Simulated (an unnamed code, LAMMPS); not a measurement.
# Glassy 79SiO2-9CaO-9Li2O-2NiO (mol %) (124 atoms) in motion, part 2 of 3

Aim: follow glassy 79SiO2-9CaO-9Li2O-2NiO (mol %) (124 atoms) for a short time with forces from DFT, then look at structure and electrons in the last frame.

unnamed code; Kohn-Sham DFT, PBE, PAW (set soft_2), plane waves.

The cell: 34 Si, 4 Ca, 8 Li, 1 Ni and 77 O. The quench rate of 10 K/ps is orders of magnitude faster than experiment. The network of bonds at the start is that of the classical potential that made the cell. Without a Hubbard term or exact exchange, open shells on Ni are likely too delocalised. The Brillouin zone is sampled at Γ only, in a cell whose shortest periodic width is 12 Å.

So far. Step 3 (Dynamics started at 300 K): Over the second half of 67 fs the temperature averages 496 K with swings of 29 K r.m.s. The conserved energy stays within 0.23 meV/atom, peak to peak. From first frame to last Li has the largest mean square displacement, 0.41 Å² at the end; the farthest move is 1.14 Å. The mean temperature of 496 K lies well off the 300 K of the input, so the thermostat hasn't yet brought the run to equilibrium.

## (4) Structure statistics late in the run

The g(r) is a mean over the second half; what follows it is taken at the last frame.

Density 2.53 g/cm³, 13.01 Å³ an atom.

Mean of 18 frames. Pair distribution functions g(r), in bins of 0.2 Å:

```
r (Å)  total   O-O   O-Si  O-Li  O-Ca  O-Ni  Si-Si
 1.40   0.01  0.00   0.03  0.00  0.00  0.00   0.00
 1.60   3.69  0.00  10.81  0.06  0.00  0.00   0.00
 1.80   0.74  0.00   1.57  2.21  0.00  2.46   0.00
 2.00   0.39  0.00   0.03  3.49  0.87  6.21   0.00
 2.20   0.25  0.00   0.00  1.73  2.75  0.09   0.00
 2.40   0.24  0.30   0.00  0.36  1.56  1.40   0.00
 2.60   1.60  3.77   0.01  0.49  0.97  0.00   0.00
 2.80   1.10  2.38   0.02  0.51  0.63  0.00   0.15
 3.00   0.67  0.58   0.09  0.43  0.93  0.00   3.09
 3.20   0.88  0.82   0.29  0.81  1.03  0.53   3.30
 3.40   0.91  0.79   0.85  0.93  1.08  0.96   0.33
 3.60   0.99  0.81   1.32  1.26  0.15  0.64   0.10
 3.80   1.13  0.87   1.68  1.04  0.92  1.75   0.19
 4.00   1.08  0.67   1.84  1.02  0.75  2.16   0.47
 4.20   1.27  0.57   2.12  1.83  1.31  1.28   0.93
 4.40   1.08  0.81   1.21  1.52  1.56  0.10   1.37
 4.60   0.98  1.01   0.81  1.14  1.33  1.70   1.41
 4.80   1.00  1.29   0.66  0.71  1.51  1.02   1.31
 5.00   1.06  1.48   0.59  0.57  0.97  0.76   1.55
 5.20   1.06  1.46   0.72  0.89  0.78  0.28   1.13
 5.40   0.95  1.17   0.64  0.84  1.06  0.73   1.21
 5.60   0.90  0.98   0.78  0.88  0.85  1.85   0.95
 5.80   0.91  0.76   1.00  0.87  0.83  0.97   1.08
```

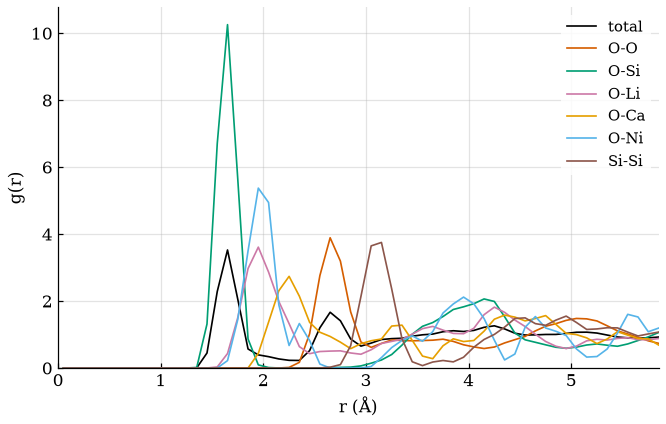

Pair distribution functions, lightly smoothed.

Bonds by pair of elements; cutoffs follow the first minimum of g(r), held within bounds set by covalent radii, and pairs that aren't listed don't count as bonded:

| pair A-B | cutoff (Å) | bonds | mean length (Å) | spread (Å) | shortest (Å) | B about A | A about B |
| --- | --- | --- | --- | --- | --- | --- | --- |
| O-Si | 2.16 | 137 | 1.64 | 0.057 | 1.49 | 1.78 | 4.03 |
| O-Li | 2.43 | 30 | 2.03 | 0.176 | 1.69 | 0.39 | 3.75 |
| O-Ca | 2.88 | 18 | 2.39 | 0.2 | 2.09 | 0.234 | 4.5 |
| O-Ni | 2.23 | 4 | 1.96 | 0.092 | 1.84 | 0.052 | 4 |

How many atoms have how many bonded neighbours:

```
element  mean   2   3   4  5  6
     Ca   4.5   0   1   1  1  1
     Li  3.75   0   3   4  1  0
     Ni     4   0   0   1  0  0
      O  2.46  45  29   3  0  0
     Si  4.03   0   0  33  1  0
```

Bond angles (no mean is given where the spread exceeds 20°):

```csv
angle,count,mean (°),spread (°)
O-Si-O,208,109,8.6
Si-O-Si,60,144,12.4
Li-O-Si,44,111,19.2
O-Li-O,43,-,-
O-Ca-O,34,-,-
```

Oxygen atoms by the number of network formers (Si, P, Ge, B, Al, As, Ga) bound to them:

| network formers bound to O | O atoms | per cent |
| --- | --- | --- |
| 0 | 0 | 0 |
| 1 | 17 | 22.1 |
| 2 | 60 | 77.9 |

Network units: each former by its oxygen neighbours and how many of them bridge to another former:

| former | O neighbours | bridging O | atoms |
| --- | --- | --- | --- |
| Si | 4 | 1 | 1 |
| Si | 4 | 2 | 2 |
| Si | 4 | 3 | 10 |
| Si | 4 | 4 | 20 |
| Si | 5 | 5 | 1 |

Bond length by coordination (bonds to H left out):

```csv
element,coordination,atoms,mean bond length (Å)
Ca,3,1,2.32
Ca,4,1,2.30
Ca,5,1,2.39
Ca,6,1,2.47
Li,3,3,2.03
Li,4,4,2.03
Li,5,1,2.05
O,2,45,1.65
O,3,29,1.89
O,4,3,1.95
Si,4,33,1.63
Si,5,1,1.76
```

Rings of the network by King's shortest-path rule, up to 12 atoms, one path for each pair of neighbours; H, halogens, alkali and alkaline-earth atoms are left out, and the last column divides by all other atoms, bonded or not:

```
ring size (atoms)  rings  per network atom
                8      4             0.036
               10     16             0.143
               12      8             0.071
```

By these cutoffs 50 % of Li atoms have 4, all Ni atoms have 4 and 58 % of O atoms have 2 bonded neighbours. The O-Si-O angle averages 109° with a spread of 9°. Counting bonds to Si alone, not to Ni, 78 % of the oxygens join two of these atoms and 22 % one. The commonest Si unit has 4 oxygens, 4 of them shared with other formers (20 of 34 atoms). Rings of 10 atoms are the most common (57 % of those counted); sizes run from 8 to 12, where the search stops.

## (5) Single point at the last frame

The last frame is solved again with fuller output, to read the electronic structure of a thermally displaced geometry.

input.yaml reads:

```yaml
crystal:
  lattice:
    - [11.72958, 0.0, 0.0]
    - [0.0, 11.72958, 0.0]
    - [0.0, 0.0, 11.72958]
  atoms:
    - { symbol: Si, position: [0.49681, 0.15191, 0.05321] }
    - { symbol: Si, position: [0.41212, 0.3904, 0.97195] }
    - { symbol: Si, position: [0.07793, 0.14111, 0.80441] }
    - { symbol: Si, position: [0.55096, 0.16842, 0.30877] }
    - { symbol: Si, position: [0.96603, 0.81126, 0.93495] }
    - { symbol: Si, position: [0.65128, 0.9459, 0.67586] }
    - { symbol: Si, position: [0.78124, 0.41045, 0.05123] }
    - { symbol: Si, position: [0.479, 0.13625, 0.70672] }
    - { symbol: Si, position: [0.18392, 0.67258, 0.50707] }
    - { symbol: Si, position: [0.40717, 0.53756, 0.19225] }
    - { symbol: Si, position: [0.15394, 0.45122, 0.21712] }
    - { symbol: Si, position: [0.31758, 0.74705, 0.89168] }
    - { symbol: Si, position: [0.11991, 0.85412, 0.33812] }
    - { symbol: Si, position: [0.90267, 0.16266, 0.45115] }
    - { symbol: Si, position: [0.26274, 0.50823, 0.80081] }
    - { symbol: Si, position: [0.75649, 0.01665, 0.29279] }
    - { symbol: Si, position: [0.37638, 0.49596, 0.57055] }
    - { symbol: Si, position: [0.79058, 0.54726, 0.4476] }
    - { symbol: Si, position: [0.04937, 0.39101, 0.70158] }
    - { symbol: Si, position: [0.62864, 0.32592, 0.82983] }
    - { symbol: Si, position: [0.04479, 0.46754, 0.45325] }
    - { symbol: Si, position: [0.01171, 0.76671, 0.67314] }
    - { symbol: Si, position: [0.27304, 0.86822, 0.12936] }
    - { symbol: Si, position: [0.62217, 0.52521, 0.64096] }
    - { symbol: Si, position: [0.8672, 0.76546, 0.3017] }
    - { symbol: Si, position: [0.27603, 0.97059, 0.72806] }
    - { symbol: Si, position: [0.0971, 0.0346, 0.03102] }
    - { symbol: Si, position: [0.36455, 0.24118, 0.50089] }
    - { symbol: Si, position: [0.9602, 0.61015, 0.10388] }
    - { symbol: Si, position: [0.74806, 0.16167, 0.06354] }
    - { symbol: Si, position: [0.62396, 0.41693, 0.26931] }
    - { symbol: Si, position: [0.80557, 0.11418, 0.82702] }
    [... 86 atom lines left out ...]
    - { symbol: O, position: [0.05225, 0.11139, 0.12826] }
    - { symbol: O, position: [0.11608, 0.41434, 0.35544] }
    - { symbol: O, position: [0.78093, 0.07127, 0.96317] }
    - { symbol: O, position: [0.30894, 0.78713, 0.02417] }
    - { symbol: O, position: [0.88676, 0.68981, 0.19294] }
    - { symbol: O, position: [0.85139, 0.04515, 0.39146] }
magnetization:
  spin_polarized: true
kpoints:
  mp_grid: { grid: [1, 1, 1] }
hamiltonian:
  xc: pbe
scf:
  occupations: { method: fermi_dirac, width: 0.025 }
output:
  forces: true
  stress: true
  populations: true
  dos:
    method: { smearing: { sigma: 0.1 } }
    de: 0.1
    projected: { site_lists: { Ca: [Ca], Li: [Li], Ni: [Ni], O: [O], Si: [Si] } }
  eigenvalues: true
  write_density: true
  write_potential: true
  volumetric_format: npy
```

Started as:

```
$ dft run input.yaml --threads 8 --pin off --max-ram 15872MiB --backend cpu --events-out ev --progress --plain --runs-dir out
```

Numbers of over 12 decimals in the logs are rounded to 6 here.

What it wrote:

```text
[...]
Crystal: 124 atoms, lattice volume = 1613.791 Å³
Basis set: ecut = 420 eV, 31463 PW (Γ), exchange–correlation on 160×160×160 points (8 copies of the dense FFT grid, shifted against one another)
Bands: 465, of which v1, the nominal top of the filled ones, is band 340 counted from 1 (339 counted from 0)
Symmetry: 1 space group operations
[...]
k-points: 1
[...]
Starting moments: Σ|m| = 2 μB on 1 of 124 sites
[...]
SCF iter   1: F=—  HF=-80294.979376 eV  |F-HF|=—  |Δ(HF+E_count)|=         —  Δρ=8.45e-2 (↑8.45e-2 ↓5.83e-2)  dr2=3.79e2  dr2_m=7.54e0  M=0.000 μB ∫|m|=0.138 μB  β_m=0.30  ethr=3.10e-3  ⟨swp⟩=8.0  Hψ=4642  notcnv=0  defer=196
[...]
SCF iter   2: F=—  HF=-80211.421629 eV  |F-HF|=—  |Δ(HF+E_count)|=    8.36e1  Δρ=3.22e-2 (↑3.22e-2 ↓3.02e-2)  dr2=8.24e1  dr2_m=4.32e-1  M=-1.904 μB ∫|m|=1.975 μB  β_m=1.00  ethr=3.10e-3  ⟨swp⟩=4.0  Hψ=1858  notcnv=0  defer=222
spin-set hold released at iteration 2 (site moments show no strong build): the magnetisation degrees of freedom join the quasi-Newton model from the next iteration; the mixer history was kept
SCF iter   3: F=—  HF=-80192.129193 eV  |F-HF|=—  |Δ(HF+E_count)|=    1.93e1  Δρ=2.65e-2 (↑2.65e-2 ↓1.71e-2)  dr2=3.92e1  dr2_m=1.14e0  M=-1.314 μB ∫|m|=1.467 μB  β_m=0.30  ethr=3.10e-3  ⟨swp⟩=3.5  Hψ=2136  notcnv=0  defer=238
[...]
SCF iter  16: F=-80185.656427 eV  HF=-80185.656427 eV  |F-HF|=3.39e-8  |Δ(HF+E_count)|=   1.65e-7  Δρ=1.91e-6 (↑1.91e-6 ↓1.18e-6)  dr2=8.52e-8  dr2_m=7.23e-9  M=-2.000 μB ∫|m|=2.114 μB  ethr=1.47e-11  ⟨swp⟩=20.0  Hψ=9616  notcnv=0
SCF 1 converged in 16 iterations: F = -80185.656427 eV  dr2 = 8.52e-8
[...]
SCF converged after 16 iterations
Magnetization: -2.0000 μB (339.0000 up, 341.0000 down)
Absolute magnetization: 2.1138 μB (∫|ρ↑−ρ↓|, with the PAW one-centre terms)
[...]
Per-site moments (μB) at R_I (Å): [(9.130396025103536e-7, 0.642863), (2.442732601264117e-7, 0.631600), (-0.000122749, 0.667303), (5.327858575081918e-6, 0.668300), (4.2360706233027636e-7, 0.643524), [...]
Free energy (F): -80185.656427 eV
[...]
Internal energy: -80185.656427 eV  (E = F + TS)
E sigma→0 (E₀):  -80185.656427 eV
Fermi energy:    5.345342 eV
[...]
--- Forces (eV/Å), atoms counted from 1 ---
  atom   1  Si    -2.33853259     0.38103881     2.43061072
  atom   2  Si    -2.04844591    -3.73312774    -2.15674844
  atom   3  Si     0.39762060     1.10735839    -1.07927029
  atom   4  Si    -2.64176241    -0.48093529     0.06968511
  atom   5  Si     1.07459150    -0.37502569    -2.21486081
  atom   6  Si     0.81634899    -2.46986130     1.66635907
  atom   7  Si    -0.64650425    -0.05364421    -1.66688451
  atom   8  Si    -0.02126124    -1.49657980     2.33894154
  atom   9  Si     1.45198562     1.67605062     0.61788022
  atom  10  Si    -2.82564597    -1.00933088     0.08602947
  atom  11  Si    -0.74998502     0.61367145     2.39070127
  atom  12  Si     1.24546593     1.68191475     0.19747701
  atom  13  Si     1.89877166    -0.26483290     0.61689747
  atom  14  Si     1.76269505     1.92497138     0.58703689
[...]
atom 123  O      0.14604867    -0.61470381    -1.45849518
  atom 124  O     -0.81077372    -0.35680810    -0.44306706
  max |Σ_I F_I| component: 3.67e-5 eV/Å
--- Stress (GPa, compression-positive) ---
        2.652972       0.551640      -0.272717
        0.551653       0.880838       1.425799
       -0.272737       1.425780       3.686201
  P = ⅓ Tr σ = 2.4067 GPa (24.067 kbar)
--- Band table (eV) ---
[...]
--- Löwdin populations: 124 sites ---
  site symbol       q [e]    m [muB]
     0     Si      2.3116     0.0000
     1     Si      2.2609    -0.0000
     2     Si      2.2531     0.0003
[...]
123      O      6.8402    -0.0008
  spilling = 0.013066 (of n_electrons = 680.000000)
```

Wall time 42 s (8 threads of Arm Neoverse V2, shared host); peak memory 4.1 GiB; 5.4 min of CPU time.

The program notes that the stability of the SCF solution was not settled.

Read from the output:

```yaml
free_energy: -80185.6564 eV
free_energy_per_atom: -646.6585 eV/atom
scf_cycles: 16
pressure: 2.407 GPa
r_m_s_force_component: 1.105 eV/Å
longest_force: 6.822 eV/Å
fermi_energy: 5.345 eV
spacing_of_highest_filled_and_lowest_empty_level: 0.9227 eV
total_moment: -2 μB
absolute_moment: 2.114 μB
spilling_of_the_projection: 0.01307
```

Neighbours are counted within 2.16 Å (O-Si), 2.43 Å (O-Li), 2.88 Å (O-Ca), 2.23 Å (O-Ni), the cutoffs taken from the dynamics.

Length of the force by element and coordination:

| element | coordination | atoms | mean length of the force (eV/Å) | spread | least | most |
| --- | --- | --- | --- | --- | --- | --- |
| Ca | all | 4 | 0.860 | 0.174 | 0.667 | 1.08 |
| Ca | 3 | 1 | 0.971 | 0 | 0.971 | 0.971 |
| Ca | 4 | 1 | 0.715 | 0 | 0.715 | 0.715 |
| Ca | 5 | 1 | 1.08 | 0 | 1.08 | 1.08 |
| Ca | 6 | 1 | 0.667 | 0 | 0.667 | 0.667 |
| Li | all | 8 | 0.617 | 0.264 | 0.213 | 1.10 |
| Li | 3 | 3 | 0.675 | 0.201 | 0.462 | 0.944 |
| Li | 4 | 4 | 0.574 | 0.324 | 0.213 | 1.10 |
| Li | 5 | 1 | 0.614 | 0 | 0.614 | 0.614 |
| Ni | all | 1 | 0.645 | 0 | 0.645 | 0.645 |
| O | all | 77 | 1.42 | 0.787 | 0.251 | 4.61 |
| O | 2 | 45 | 1.44 | 0.883 | 0.279 | 4.61 |
| O | 3 | 29 | 1.35 | 0.593 | 0.251 | 3.28 |
| O | 4 | 3 | 1.91 | 0.732 | 1.11 | 2.88 |
| Si | all | 34 | 2.45 | 1.09 | 0.309 | 6.82 |
| Si | 4 | 33 | 2.47 | 1.09 | 0.309 | 6.82 |
| Si | 5 | 1 | 1.59 | 0 | 1.59 | 1.59 |

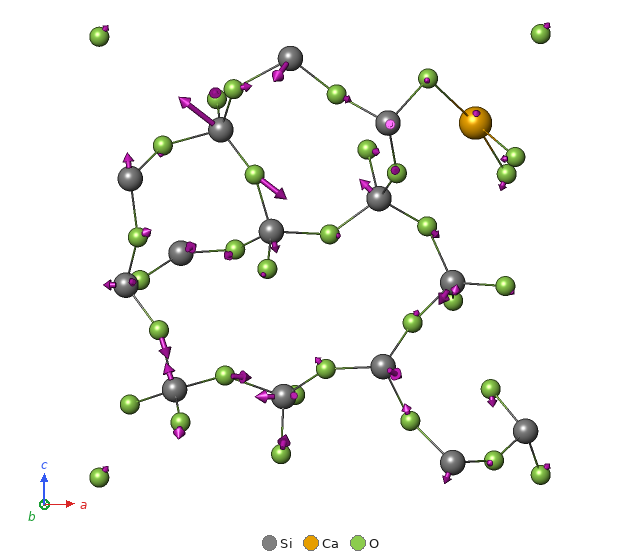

Forces as arrows; the longest in the cell is 6.82 eV/Å. Drawn is a slice 4 Å thick, seen along the normal of the ac plane. Bonds to atoms that aren't drawn are left out.

Löwdin charges by element and coordination (they lack the spilled electrons, 0.072 e an atom on average):

| element | coordination | atoms | mean charge (e) | spread | least | most |
| --- | --- | --- | --- | --- | --- | --- |
| Ca | all | 4 | 1.79 | 0.0132 | 1.78 | 1.81 |
| Ca | 3 | 1 | 1.81 | 0 | 1.81 | 1.81 |
| Ca | 4 | 1 | 1.80 | 0 | 1.80 | 1.80 |
| Ca | 5 | 1 | 1.78 | 0 | 1.78 | 1.78 |
| Ca | 6 | 1 | 1.78 | 0 | 1.78 | 1.78 |
| Li | all | 8 | 0.797 | 0.0115 | 0.782 | 0.816 |
| Li | 3 | 3 | 0.799 | 0.0138 | 0.782 | 0.816 |
| Li | 4 | 4 | 0.798 | 0.0098 | 0.787 | 0.812 |
| Li | 5 | 1 | 0.788 | 0 | 0.788 | 0.788 |
| Ni | all | 1 | 1.19 | 0 | 1.19 | 1.19 |
| O | all | 77 | -0.839 | 0.0807 | -1.06 | -0.765 |
| O | 2 | 45 | -0.806 | 0.0537 | -0.995 | -0.765 |
| O | 3 | 29 | -0.875 | 0.0883 | -1.06 | -0.782 |
| O | 4 | 3 | -0.977 | 0.0294 | -1.01 | -0.940 |
| Si | all | 34 | 1.73 | 0.0579 | 1.56 | 1.81 |
| Si | 4 | 33 | 1.73 | 0.0579 | 1.56 | 1.81 |
| Si | 5 | 1 | 1.67 | 0 | 1.67 | 1.67 |

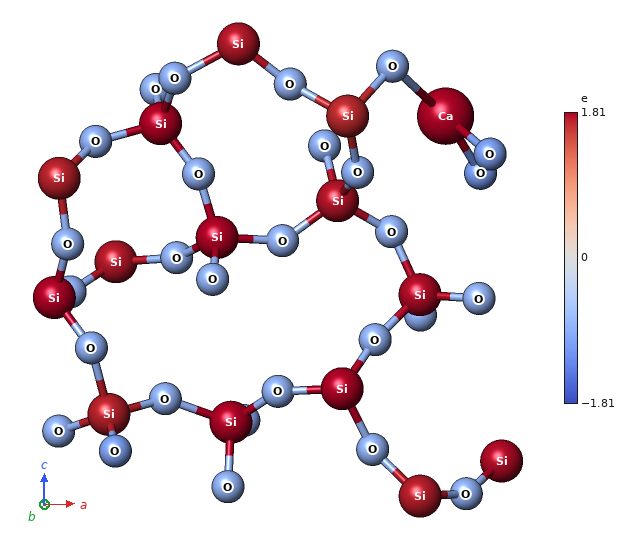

Atoms coloured by Löwdin charge. Drawn is a slice 4 Å thick, seen along the normal of the ac plane.

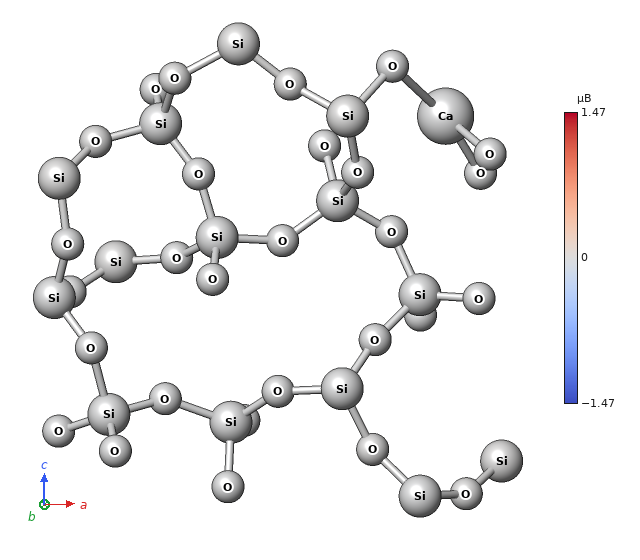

Atoms coloured by their magnetic moment. Drawn is a slice 4 Å thick, seen along the normal of the ac plane.

Magnetic moments by element and coordination:

| element | coordination | atoms | mean moment (μB) | spread | least | most |
| --- | --- | --- | --- | --- | --- | --- |
| Ca | all | 4 | 1.0e-4 | 3.0e-4 | -1.0e-4 | 6.0e-4 |
| Ca | 3 | 1 | 0 | 0 | 0 | 0 |
| Ca | 4 | 1 | -1.0e-4 | 0 | -1.0e-4 | -1.0e-4 |
| Ca | 5 | 1 | 0 | 0 | 0 | 0 |
| Ca | 6 | 1 | 6.0e-4 | 0 | 6.0e-4 | 6.0e-4 |
| Li | all | 8 | -1.0e-4 | 3.0e-4 | -0.001 | 1.0e-4 |
| Li | 3 | 3 | 0 | 0 | -1.0e-4 | 0 |
| Li | 4 | 4 | -3.0e-4 | 5.0e-4 | -0.001 | 0 |
| Li | 5 | 1 | 1.0e-4 | 0 | 1.0e-4 | 1.0e-4 |
| Ni | all | 1 | -1.47 | 0 | -1.47 | -1.47 |
| O | all | 77 | -0.0035 | 0.0127 | -0.0684 | 1.0e-4 |
| O | 2 | 45 | -9.0e-4 | 0.0039 | -0.0251 | 1.0e-4 |
| O | 3 | 29 | -0.0033 | 0.0117 | -0.0584 | 0 |
| O | 4 | 3 | -0.0447 | 0.0282 | -0.0684 | -0.005 |
| Si | all | 34 | -2.0e-4 | 5.0e-4 | -0.0026 | 0 |
| Si | 4 | 33 | -2.0e-4 | 5.0e-4 | -0.0026 | 0 |
| Si | 5 | 1 | 0 | 0 | 0 | 0 |

States in the cell by windows of 1 eV, zero at the Fermi level; the larger projections on atomic orbitals stand beside the total:

```csv
from (eV),to (eV),total up,total down,O p,Si p,O s
-18,-17,6.5,6.6,0.3,1.5,10.0
-17,-16,0.7,0.7,0.0,0.2,1.1
-16,-13,0.0,0.0,0.0,0.0,0.0
-13,-12,1.9,1.9,2.5,0.2,0.1
-12,-11,7.2,7.2,9.6,0.7,0.6
-11,-10,8.8,8.8,12.1,1.6,0.8
-10,-9,10.8,10.8,15.7,3.0,0.7
-9,-8,18.8,18.8,28.6,7.1,0.5
-8,-7,12.2,12.4,19.1,4.3,0.5
-7,-6,24.3,24.5,39.9,4.7,2.1
-6,-5,39.2,39.2,68.6,4.5,2.3
-5,-4,40.9,41.7,75.2,2.9,1.4
-4,-3,38.2,37.7,70.9,1.5,0.7
-3,-2,21.1,20.7,39.0,1.0,0.3
-2,-1,8.4,11.2,15.5,0.3,0.1
-1,0,2.2,1.0,1.0,0.0,0.0
0,1,1.0,0.0,0.1,0.0,0.0
1,2,1.0,0.0,0.2,0.0,0.0
2,3,1.0,1.0,0.1,0.1,0.5
3,4,5.9,6.0,1.3,2.5,2.0
4,5,14.7,14.7,2.4,6.7,2.9
```

Between -26 and -18 eV lie 164 more states.

The stored curve holds about 648 of the 680 electrons; the rest, give or take the few that broadening carries across the Fermi level, lie in deeper levels below its range.

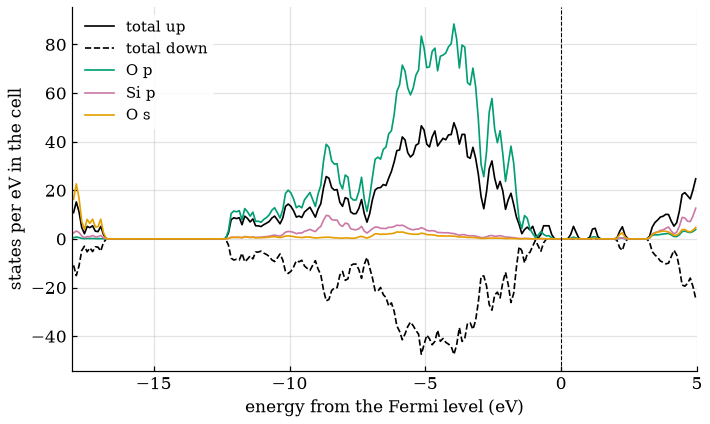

Total and projected density of states, with the broadening of the input. Down spins are drawn downwards.

[end of part 2 of 3]

[Logs are printed without paths, hosts, clocks, repeated set-up lines and the standing remarks that a program may print on its own settings, such as how far it seeks lower states.]

[Hosts, paths, dates, database ids (printed as entryN), source tags and the programs' standing remarks are cut or masked in the printed files.]
